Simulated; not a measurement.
Molecular dynamics of BH₂Cl₃ (part 1 of 3)

- system: BH₂Cl₃
- method: RKS BHLYP/def2-SVP

It belongs to a series of runs on one base structure; here: dynamics from the highest image of the converged band.

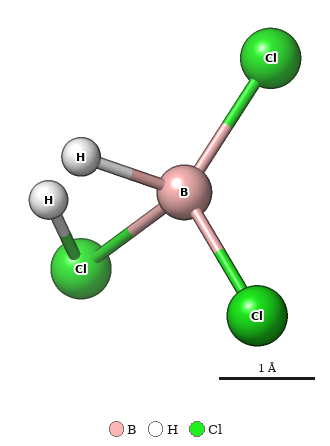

The structure as given in the input (ball-and-stick view, seen at a tilt). Bond lengths as drawn: B–Cl 1.76 to 2.10 Å, B–H 1.29 Å and Cl–H 1.54 Å.

Input:
```yaml
crystal:
  periodic: [false, false, false]
  atoms:
    - { symbol: B, position_ang: [0.014474, -0.247424, 0.064359] }
    - { symbol: H, position_ang: [0.011189, 0.170078, 1.288748] }
    - { symbol: Cl, position_ang: [1.539948, 0.175093, -0.711894] }
    - { symbol: Cl, position_ang: [-1.53744, 0.102973, -0.69532] }
    - { symbol: Cl, position_ang: [0.064737, -2.251597, 0.689968] }
    - { symbol: H, position_ang: [0.035993, -0.872824, 1.383838] }
basis:
  gaussian: { orbitals: def2-SVP }
hamiltonian:
  xc: { name: BHLYP }
md:
  timestep: 0.5
  n_steps: 200
  ensemble: nve
  temperature: 300.0
  initial_velocities: maxwell_boltzmann
  seed: 8545
```

Machine: 1 thread of Arm Neoverse V2, 24 GiB of memory available, shared host.

Command:
```bash
dft run input.yaml --threads 1 --pin off --max-ram 2048MiB --backend cpu --events-out ev --progress --plain --runs-dir out
```

What the program printed:
```
Engine: dft, aarch64-unknown-linux-gnu
Functional definition: BHLYP
  parameter a = 0.5
  exchange = (1 - a)*b88_x + a*exact_x
  correlation = lyp_c
792 factors; integrals over basis functions are off by at most 3.5e-4 eV
mean field evaluation 1: about -38264.5099 eV, gradient 1.2e1 eV
mean field evaluation 2: about -38264.7505 eV, gradient 8.6e0 eV
mean field evaluation 4: about -38264.9377 eV, gradient 5.6e-1 eV
mean field evaluation 8: about -38265.0237 eV, gradient 4.2e-2 eV
mean field -38265.02371021 eV, -1406.2136843854 hartree, gradient 7.7e-5 eV, S^2 0.000000; 0 other end points of the search recorded, 0 dependent functions left out
the calculation of the forces begins
reference -38265.02384852 eV, -1406.2136894685 hartree; 29, 29 occupied and 49, 49 virtual orbitals, 792 factors
md step     0: t =     0.00 fs  T =   300.0 K  F+E_penalty+E_count = -38265.02371021 eV  E_kin = 0.155112 eV  conserved = -38264.86859821 eV  (25 SCF iters)
these checks for a lower state are left out or cut short: starts, cluster_reference, orbital_swaps, neighbouring_geometries, increment
792 factors; integrals over basis functions are off by at most 3.6e-4 eV
mean field evaluation 16: about -38264.9365 eV, gradient 6.5e-1 eV
mean field -38265.02281232 eV, -1406.2136513888 hartree, gradient 1.4e-5 eV, S^2 0.000000; 0 other end points of the search recorded, 0 dependent functions left out
the calculation of the forces begins
reference -38265.02295064 eV, -1406.2136564720 hartree; 29, 29 occupied and 49, 49 virtual orbitals, 792 factors
md step     1: t =     0.50 fs  T =   298.3 K  F+E_penalty+E_count = -38265.02281232 eV  E_kin = 0.154217 eV  conserved = -38264.86859581 eV  (25 SCF iters)
[... from here on the SCF iterations and repeated set-up lines of each step are left out, up to the last step ...]
md step     2: t =     1.00 fs  T =   293.2 K  F+E_penalty+E_count = -38265.02018748 eV  E_kin = 0.151606 eV  conserved = -38264.86858187 eV  (25 SCF iters)
md step     3: t =     1.50 fs  T =   285.3 K  F+E_penalty+E_count = -38265.01606786 eV  E_kin = 0.147510 eV  conserved = -38264.86855809 eV  (25 SCF iters)
md step     4: t =     2.00 fs  T =   275.2 K  F+E_penalty+E_count = -38265.01084208 eV  E_kin = 0.142315 eV  conserved = -38264.86852685 eV  (25 SCF iters)
md step     5: t =     2.50 fs  T =   264.0 K  F+E_penalty+E_count = -38265.00501549 eV  E_kin = 0.136524 eV  conserved = -38264.86849136 eV  (25 SCF iters)
md step     6: t =     3.00 fs  T =   252.8 K  F+E_penalty+E_count = -38264.99915941 eV  E_kin = 0.130704 eV  conserved = -38264.86845492 eV  (25 SCF iters)
md step     7: t =     3.50 fs  T =   242.6 K  F+E_penalty+E_count = -38264.99385829 eV  E_kin = 0.125438 eV  conserved = -38264.86842059 eV  (25 SCF iters)
md step     8: t =     4.00 fs  T =   234.5 K  F+E_penalty+E_count = -38264.98966122 eV  E_kin = 0.121270 eV  conserved = -38264.86839078 eV  (25 SCF iters)
md step     9: t =     4.50 fs  T =   229.5 K  F+E_penalty+E_count = -38264.98704392 eV  E_kin = 0.118677 eV  conserved = -38264.86836713 eV  (25 SCF iters)
md step    10: t =     5.00 fs  T =   228.3 K  F+E_penalty+E_count = -38264.98638394 eV  E_kin = 0.118034 eV  conserved = -38264.86835027 eV  (25 SCF iters)
md step    11: t =     5.50 fs  T =   231.3 K  F+E_penalty+E_count = -38264.98795082 eV  E_kin = 0.119610 eV  conserved = -38264.86834036 eV  (25 SCF iters)
md step    12: t =     6.00 fs  T =   239.0 K  F+E_penalty+E_count = -38264.99190772 eV  E_kin = 0.123571 eV  conserved = -38264.86833703 eV  (24 SCF iters)
md step    13: t =     6.50 fs  T =   251.4 K  F+E_penalty+E_count = -38264.99832115 eV  E_kin = 0.129981 eV  conserved = -38264.86834022 eV  (24 SCF iters)
md step    14: t =     7.00 fs  T =   268.5 K  F+E_penalty+E_count = -38265.00717039 eV  E_kin = 0.138820 eV  conserved = -38264.86835032 eV  (31 SCF iters)
md step    15: t =     7.50 fs  T =   290.1 K  F+E_penalty+E_count = -38265.01835111 eV  E_kin = 0.149982 eV  conserved = -38264.86836893 eV  (31 SCF iters)
md step    16: t =     8.00 fs  T =   315.8 K  F+E_penalty+E_count = -38265.03166770 eV  E_kin = 0.163270 eV  conserved = -38264.86839746 eV  (30 SCF iters)
md step    17: t =     8.50 fs  T =   345.0 K  F+E_penalty+E_count = -38265.04682582 eV  E_kin = 0.178389 eV  conserved = -38264.86843675 eV  (30 SCF iters)
md step    18: t =     9.00 fs  T =   377.1 K  F+E_penalty+E_count = -38265.06344635 eV  E_kin = 0.194964 eV  conserved = -38264.86848216 eV  (26 SCF iters)
md step    19: t =     9.50 fs  T =   411.3 K  F+E_penalty+E_count = -38265.08115346 eV  E_kin = 0.212633 eV  conserved = -38264.86852024 eV  (30 SCF iters)
md step    20: t =    10.00 fs  T =   447.3 K  F+E_penalty+E_count = -38265.09978566 eV  E_kin = 0.231258 eV  conserved = -38264.86852718 eV  (30 SCF iters)
md step    21: t =    10.50 fs  T =   486.0 K  F+E_penalty+E_count = -38265.11973422 eV  E_kin = 0.251257 eV  conserved = -38264.86847682 eV  (30 SCF iters)
md step    22: t =    11.00 fs  T =   529.8 K  F+E_penalty+E_count = -38265.14227083 eV  E_kin = 0.273908 eV  conserved = -38264.86836276 eV  (29 SCF iters)
md step    23: t =    11.50 fs  T =   582.8 K  F+E_penalty+E_count = -38265.16953996 eV  E_kin = 0.301316 eV  conserved = -38264.86822425 eV  (30 SCF iters)
md step    24: t =    12.00 fs  T =   649.3 K  F+E_penalty+E_count = -38265.20387209 eV  E_kin = 0.335725 eV  conserved = -38264.86814690 eV  (29 SCF iters)
md step    25: t =    12.50 fs  T =   731.6 K  F+E_penalty+E_count = -38265.24647631 eV  E_kin = 0.378265 eV  conserved = -38264.86821092 eV  (29 SCF iters)
md step    26: t =    13.00 fs  T =   827.5 K  F+E_penalty+E_count = -38265.29628414 eV  E_kin = 0.427864 eV  conserved = -38264.86841982 eV  (29 SCF iters)
md step    27: t =    13.50 fs  T =   930.9 K  F+E_penalty+E_count = -38265.34996717 eV  E_kin = 0.481288 eV  conserved = -38264.86867932 eV  (29 SCF iters)
md step    28: t =    14.00 fs  T =  1033.8 K  F+E_penalty+E_count = -38265.40339095 eV  E_kin = 0.534532 eV  conserved = -38264.86885899 eV  (29 SCF iters)
md step    29: t =    14.50 fs  T =  1130.9 K  F+E_penalty+E_count = -38265.45360184 eV  E_kin = 0.584722 eV  conserved = -38264.86887974 eV  (28 SCF iters)
md step    30: t =    15.00 fs  T =  1221.1 K  F+E_penalty+E_count = -38265.50008371 eV  E_kin = 0.631336 eV  conserved = -38264.86874793 eV  (29 SCF iters)
md step    31: t =    15.50 fs  T =  1307.8 K  F+E_penalty+E_count = -38265.54470842 eV  E_kin = 0.676171 eV  conserved = -38264.86853726 eV  (28 SCF iters)
md step    32: t =    16.00 fs  T =  1397.0 K  F+E_penalty+E_count = -38265.59062961 eV  E_kin = 0.722282 eV  conserved = -38264.86834734 eV  (29 SCF iters)
md step    33: t =    16.50 fs  T =  1494.0 K  F+E_penalty+E_count = -38265.64073674 eV  E_kin = 0.772467 eV  conserved = -38264.86826985 eV  (29 SCF iters)
md step    34: t =    17.00 fs  T =  1601.1 K  F+E_penalty+E_count = -38265.69622034 eV  E_kin = 0.827856 eV  conserved = -38264.86836404 eV  (29 SCF iters)
md step    35: t =    17.50 fs  T =  1715.6 K  F+E_penalty+E_count = -38265.75567274 eV  E_kin = 0.887042 eV  conserved = -38264.86863065 eV  (29 SCF iters)
md step    36: t =    18.00 fs  T =  1830.0 K  F+E_penalty+E_count = -38265.81514907 eV  E_kin = 0.946167 eV  conserved = -38264.86898203 eV  (26 SCF iters)
md step    37: t =    18.50 fs  T =  1934.8 K  F+E_penalty+E_count = -38265.86961546 eV  E_kin = 1.000382 eV  conserved = -38264.86923352 eV  (29 SCF iters)
md step    38: t =    19.00 fs  T =  2024.2 K  F+E_penalty+E_count = -38265.91579083 eV  E_kin = 1.046612 eV  conserved = -38264.86917847 eV  (29 SCF iters)
md step    39: t =    19.50 fs  T =  2101.0 K  F+E_penalty+E_count = -38265.95509944 eV  E_kin = 1.086319 eV  conserved = -38264.86878051 eV  (29 SCF iters)
md step    40: t =    20.00 fs  T =  2176.9 K  F+E_penalty+E_count = -38265.99389122 eV  E_kin = 1.125559 eV  conserved = -38264.86833199 eV  (29 SCF iters)
md step    41: t =    20.50 fs  T =  2264.2 K  F+E_penalty+E_count = -38266.03893293 eV  E_kin = 1.170662 eV  conserved = -38264.86827072 eV  (29 SCF iters)
md step    42: t =    21.00 fs  T =  2364.3 K  F+E_penalty+E_count = -38266.09111633 eV  E_kin = 1.222413 eV  conserved = -38264.86870291 eV  (29 SCF iters)
md step    43: t =    21.50 fs  T =  2465.5 K  F+E_penalty+E_count = -38266.14402005 eV  E_kin = 1.274759 eV  conserved = -38264.86926146 eV  (29 SCF iters)
md step    44: t =    22.00 fs  T =  2552.4 K  F+E_penalty+E_count = -38266.18921811 eV  E_kin = 1.319698 eV  conserved = -38264.86951965 eV  (29 SCF iters)
md step    45: t =    22.50 fs  T =  2617.3 K  F+E_penalty+E_count = -38266.22263222 eV  E_kin = 1.353261 eV  conserved = -38264.86937086 eV  (28 SCF iters)
md step    46: t =    23.00 fs  T =  2664.0 K  F+E_penalty+E_count = -38266.24638785 eV  E_kin = 1.377393 eV  conserved = -38264.86899467 eV  (29 SCF iters)
md step    47: t =    23.50 fs  T =  2703.2 K  F+E_penalty+E_count = -38266.26627966 eV  E_kin = 1.397640 eV  conserved = -38264.86863974 eV  (29 SCF iters)
md step    48: t =    24.00 fs  T =  2745.3 K  F+E_penalty+E_count = -38266.28793113 eV  E_kin = 1.419448 eV  conserved = -38264.86848305 eV  (29 SCF iters)
md step    49: t =    24.50 fs  T =  2795.4 K  F+E_penalty+E_count = -38266.31392733 eV  E_kin = 1.445336 eV  conserved = -38264.86859123 eV  (29 SCF iters)
md step    50: t =    25.00 fs  T =  2850.4 K  F+E_penalty+E_count = -38266.34268504 eV  E_kin = 1.473763 eV  conserved = -38264.86892202 eV  (30 SCF iters)
md step    51: t =    25.50 fs  T =  2900.8 K  F+E_penalty+E_count = -38266.36915319 eV  E_kin = 1.499834 eV  conserved = -38264.86931880 eV  (30 SCF iters)
md step    52: t =    26.00 fs  T =  2935.6 K  F+E_penalty+E_count = -38266.38735497 eV  E_kin = 1.517823 eV  conserved = -38264.86953174 eV  (30 SCF iters)
md step    53: t =    26.50 fs  T =  2949.3 K  F+E_penalty+E_count = -38266.39426905 eV  E_kin = 1.524929 eV  conserved = -38264.86933975 eV  (30 SCF iters)
md step    54: t =    27.00 fs  T =  2948.0 K  F+E_penalty+E_count = -38266.39302822 eV  E_kin = 1.524246 eV  conserved = -38264.86878189 eV  (26 SCF iters)
md step    55: t =    27.50 fs  T =  2947.1 K  F+E_penalty+E_count = -38266.39206103 eV  E_kin = 1.523788 eV  conserved = -38264.86827339 eV  (30 SCF iters)
md step    56: t =    28.00 fs  T =  2960.5 K  F+E_penalty+E_count = -38266.39895179 eV  E_kin = 1.530699 eV  conserved = -38264.86825291 eV  (30 SCF iters)
md step    57: t =    28.50 fs  T =  2988.8 K  F+E_penalty+E_count = -38266.41404704 eV  E_kin = 1.545338 eV  conserved = -38264.86870880 eV  (30 SCF iters)
md step    58: t =    29.00 fs  T =  3020.1 K  F+E_penalty+E_count = -38266.43070000 eV  E_kin = 1.561523 eV  conserved = -38264.86917715 eV  (30 SCF iters)
md step    59: t =    29.50 fs  T =  3041.6 K  F+E_penalty+E_count = -38266.44190357 eV  E_kin = 1.572625 eV  conserved = -38264.86927866 eV  (29 SCF iters)
md step    60: t =    30.00 fs  T =  3050.0 K  F+E_penalty+E_count = -38266.44598992 eV  E_kin = 1.576980 eV  conserved = -38264.86901032 eV  (30 SCF iters)
md step    61: t =    30.50 fs  T =  3052.7 K  F+E_penalty+E_count = -38266.44696211 eV  E_kin = 1.578360 eV  conserved = -38264.86860238 eV  (30 SCF iters)
md step    62: t =    31.00 fs  T =  3061.4 K  F+E_penalty+E_count = -38266.45113816 eV  E_kin = 1.582849 eV  conserved = -38264.86828933 eV  (30 SCF iters)
md step    63: t =    31.50 fs  T =  3085.3 K  F+E_penalty+E_count = -38266.46342145 eV  E_kin = 1.595202 eV  conserved = -38264.86821911 eV  (30 SCF iters)
md step    64: t =    32.00 fs  T =  3126.4 K  F+E_penalty+E_count = -38266.48489394 eV  E_kin = 1.616464 eV  conserved = -38264.86843014 eV  (26 SCF iters)
md step    65: t =    32.50 fs  T =  3178.3 K  F+E_penalty+E_count = -38266.51218345 eV  E_kin = 1.643333 eV  conserved = -38264.86885003 eV  (26 SCF iters)
md step    66: t =    33.00 fs  T =  3228.7 K  F+E_penalty+E_count = -38266.53866616 eV  E_kin = 1.669371 eV  conserved = -38264.86929489 eV  (26 SCF iters)
md step    67: t =    33.50 fs  T =  3264.5 K  F+E_penalty+E_count = -38266.55740747 eV  E_kin = 1.687893 eV  conserved = -38264.86951480 eV  (26 SCF iters)
md step    68: t =    34.00 fs  T =  3279.7 K  F+E_penalty+E_count = -38266.56505301 eV  E_kin = 1.695728 eV  conserved = -38264.86932525 eV  (26 SCF iters)
md step    69: t =    34.50 fs  T =  3279.5 K  F+E_penalty+E_count = -38266.56446109 eV  E_kin = 1.695632 eV  conserved = -38264.86882921 eV  (26 SCF iters)
md step    70: t =    35.00 fs  T =  3277.2 K  F+E_penalty+E_count = -38266.56290035 eV  E_kin = 1.694434 eV  conserved = -38264.86846684 eV  (26 SCF iters)
md step    71: t =    35.50 fs  T =  3282.0 K  F+E_penalty+E_count = -38266.56555243 eV  E_kin = 1.696931 eV  conserved = -38264.86862104 eV  (26 SCF iters)
md step    72: t =    36.00 fs  T =  3289.7 K  F+E_penalty+E_count = -38266.57008565 eV  E_kin = 1.700920 eV  conserved = -38264.86916571 eV  (26 SCF iters)
md step    73: t =    36.50 fs  T =  3285.7 K  F+E_penalty+E_count = -38266.56844353 eV  E_kin = 1.698825 eV  conserved = -38264.86961808 eV  (24 SCF iters)
md step    74: t =    37.00 fs  T =  3257.2 K  F+E_penalty+E_count = -38266.55378211 eV  E_kin = 1.684120 eV  conserved = -38264.86966164 eV  (26 SCF iters)
md step    75: t =    37.50 fs  T =  3202.8 K  F+E_penalty+E_count = -38266.52530314 eV  E_kin = 1.655960 eV  conserved = -38264.86934350 eV  (26 SCF iters)
md step    76: t =    38.00 fs  T =  3131.1 K  F+E_penalty+E_count = -38266.48779480 eV  E_kin = 1.618891 eV  conserved = -38264.86890420 eV  (26 SCF iters)
md step    77: t =    38.50 fs  T =  3054.9 K  F+E_penalty+E_count = -38266.44805763 eV  E_kin = 1.579487 eV  conserved = -38264.86857065 eV  (26 SCF iters)
md step    78: t =    39.00 fs  T =  2984.0 K  F+E_penalty+E_count = -38266.41132019 eV  E_kin = 1.542850 eV  conserved = -38264.86846978 eV  (25 SCF iters)
md step    79: t =    39.50 fs  T =  2921.5 K  F+E_penalty+E_count = -38266.37913171 eV  E_kin = 1.510508 eV  conserved = -38264.86862394 eV  (26 SCF iters)
md step    80: t =    40.00 fs  T =  2862.5 K  F+E_penalty+E_count = -38266.34898859 eV  E_kin = 1.480036 eV  conserved = -38264.86895272 eV  (26 SCF iters)
md step    81: t =    40.50 fs  T =  2797.5 K  F+E_penalty+E_count = -38266.31569953 eV  E_kin = 1.446433 eV  conserved = -38264.86926639 eV  (26 SCF iters)
md step    82: t =    41.00 fs  T =  2717.6 K  F+E_penalty+E_count = -38266.27442628 eV  E_kin = 1.405110 eV  conserved = -38264.86931669 eV  (26 SCF iters)
md step    83: t =    41.50 fs  T =  2621.7 K  F+E_penalty+E_count = -38266.22449187 eV  E_kin = 1.355539 eV  conserved = -38264.86895332 eV  (26 SCF iters)
md step    84: t =    42.00 fs  T =  2520.3 K  F+E_penalty+E_count = -38266.17143564 eV  E_kin = 1.303088 eV  conserved = -38264.86834737 eV  (26 SCF iters)
md step    85: t =    42.50 fs  T =  2429.7 K  F+E_penalty+E_count = -38266.12424342 eV  E_kin = 1.256273 eV  conserved = -38264.86797005 eV  (27 SCF iters)
md step    86: t =    43.00 fs  T =  2360.2 K  F+E_penalty+E_count = -38266.08845469 eV  E_kin = 1.220311 eV  conserved = -38264.86814330 eV  (27 SCF iters)
md step    87: t =    43.50 fs  T =  2307.2 K  F+E_penalty+E_count = -38266.06159675 eV  E_kin = 1.192938 eV  conserved = -38264.86865883 eV  (27 SCF iters)
md step    88: t =    44.00 fs  T =  2257.3 K  F+E_penalty+E_count = -38266.03612771 eV  E_kin = 1.167097 eV  conserved = -38264.86903027 eV  (26 SCF iters)
md step    89: t =    44.50 fs  T =  2200.0 K  F+E_penalty+E_count = -38266.00647247 eV  E_kin = 1.137475 eV  conserved = -38264.86899718 eV  (26 SCF iters)
md step    90: t =    45.00 fs  T =  2136.0 K  F+E_penalty+E_count = -38265.97306370 eV  E_kin = 1.104412 eV  conserved = -38264.86865146 eV  (26 SCF iters)
md step    91: t =    45.50 fs  T =  2075.2 K  F+E_penalty+E_count = -38265.94119519 eV  E_kin = 1.072955 eV  conserved = -38264.86824029 eV  (28 SCF iters)
md step    92: t =    46.00 fs  T =  2029.5 K  F+E_penalty+E_count = -38265.91730595 eV  E_kin = 1.049331 eV  conserved = -38264.86797508 eV  (24 SCF iters)
md step    93: t =    46.50 fs  T =  2006.9 K  F+E_penalty+E_count = -38265.90560158 eV  E_kin = 1.037640 eV  conserved = -38264.86796152 eV  (23 SCF iters)
md step    94: t =    47.00 fs  T =  2007.7 K  F+E_penalty+E_count = -38265.90625717 eV  E_kin = 1.038048 eV  conserved = -38264.86820949 eV  (23 SCF iters)
md step    95: t =    47.50 fs  T =  2024.4 K  F+E_penalty+E_count = -38265.91533305 eV  E_kin = 1.046718 eV  conserved = -38264.86861543 eV  (23 SCF iters)
md step    96: t =    48.00 fs  T =  2045.3 K  F+E_penalty+E_count = -38265.92646250 eV  E_kin = 1.057488 eV  conserved = -38264.86897486 eV  (27 SCF iters)
md step    97: t =    48.50 fs  T =  2060.0 K  F+E_penalty+E_count = -38265.93412738 eV  E_kin = 1.065090 eV  conserved = -38264.86903767 eV  (27 SCF iters)
md step    98: t =    49.00 fs  T =  2067.1 K  F+E_penalty+E_count = -38265.93744175 eV  E_kin = 1.068753 eV  conserved = -38264.86868916 eV  (27 SCF iters)
md step    99: t =    49.50 fs  T =  2076.2 K  F+E_penalty+E_count = -38265.94165314 eV  E_kin = 1.073495 eV  conserved = -38264.86815764 eV  (27 SCF iters)
md step   100: t =    50.00 fs  T =  2101.6 K  F+E_penalty+E_count = -38265.95455263 eV  E_kin = 1.086625 eV  conserved = -38264.86792769 eV  (22 SCF iters)
md step   101: t =    50.50 fs  T =  2149.2 K  F+E_penalty+E_count = -38265.97944600 eV  E_kin = 1.111197 eV  conserved = -38264.86824870 eV  (25 SCF iters)
md step   102: t =    51.00 fs  T =  2210.2 K  F+E_penalty+E_count = -38266.01162241 eV  E_kin = 1.142786 eV  conserved = -38264.86883631 eV  (25 SCF iters)
md step   103: t =    51.50 fs  T =  2269.0 K  F+E_penalty+E_count = -38266.04238800 eV  E_kin = 1.173177 eV  conserved = -38264.86921090 eV  (30 SCF iters)
md step   104: t =    52.00 fs  T =  2314.9 K  F+E_penalty+E_count = -38266.06605227 eV  E_kin = 1.196882 eV  conserved = -38264.86917057 eV  (30 SCF iters)
md step   105: t =    52.50 fs  T =  2348.5 K  F+E_penalty+E_count = -38266.08313972 eV  E_kin = 1.214293 eV  conserved = -38264.86884668 eV  (30 SCF iters)
md step   106: t =    53.00 fs  T =  2379.2 K  F+E_penalty+E_count = -38266.09862284 eV  E_kin = 1.230133 eV  conserved = -38264.86848984 eV  (30 SCF iters)
md step   107: t =    53.50 fs  T =  2417.3 K  F+E_penalty+E_count = -38266.11811469 eV  E_kin = 1.249818 eV  conserved = -38264.86829715 eV  (31 SCF iters)
md step   108: t =    54.00 fs  T =  2468.6 K  F+E_penalty+E_count = -38266.14470344 eV  E_kin = 1.276344 eV  conserved = -38264.86835976 eV  (31 SCF iters)
```

The BHLYP/def2-SVP dynamics run behind this (6 atoms in its input) took 7.1 min (wall time) on one thread of Arm Neoverse V2. The machine was shared, so the time is rough. The program was a development build.
